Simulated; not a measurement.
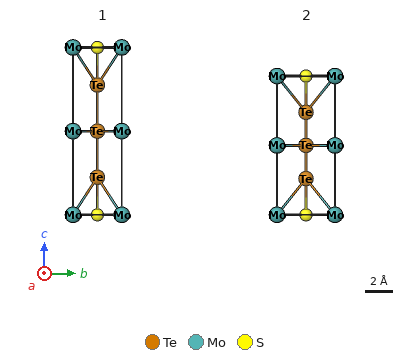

Two geometries of crystalline Te$_{3}$Mo$_{2}$S (a generated structure, set up in P4/mmm) (coarse preliminary run), drawn at one scale. One is the start of a relaxation, the other its converged end. The picture is a ball-and-stick view of the cell of the calculation, seen along the a axis.

Level of theory: DFT PBE, scalar-relativistic, plane waves, PAW. (plane-wave cutoff 420 eV; k-point mesh 4 × 4 × 2; occupations gaussian; smearing width 0.1 eV; collinear spin; cell and atoms relaxed; force threshold 0.04 eV/Å; at most 70 steps)

Question: Which one is relaxed?

Answer: Structure 1 is the relaxed one. Over 10 accepted moves (13 points after the start) the energy falls by 4.438 eV per cell of the calculation. The largest force component goes from 4.5 to 0.0029 eV/Å. The pressure goes from 2.67 to 0.13 GPa. The line search rejected the trial step at point 6 of the run. The SCF was repeated twice at an unchanged geometry on a basis and grid sized afresh for the cell, which shifted the energy by 19.8 meV per cell of the calculation at most. The largest moves relative to the cell, 0.45 Å, are those of Te atoms. Mo and S stay in place. The volume changes by −14.7 %, with a = b 4.327 → 3.640 Å (−15.9 %), c 10.358 → 12.494 Å (+20.6 %). Among the contacts that change: Te–Te 2.478 → 3.443 Å, Mo–S 3.060 → 2.574 Å, Mo–Te 3.060 → 2.574 Å, Mo–Te 4.081 → 3.806 Å. The space group stays P4/mmm (No. 123).

Timing: the PBE cell relaxation behind this (6 atoms in its input) took 4.5 min (wall time) on one thread of Intel Xeon Platinum 8259CL (Skylake/Cascade Lake), with a peak memory of 0.63 GiB. Launch command: `dft run input.yaml --threads 1 --pin off --max-ram 2560MiB --backend cpu --events-out ev --progress --plain --runs-dir out`. The host was shared, and the program was a development build.
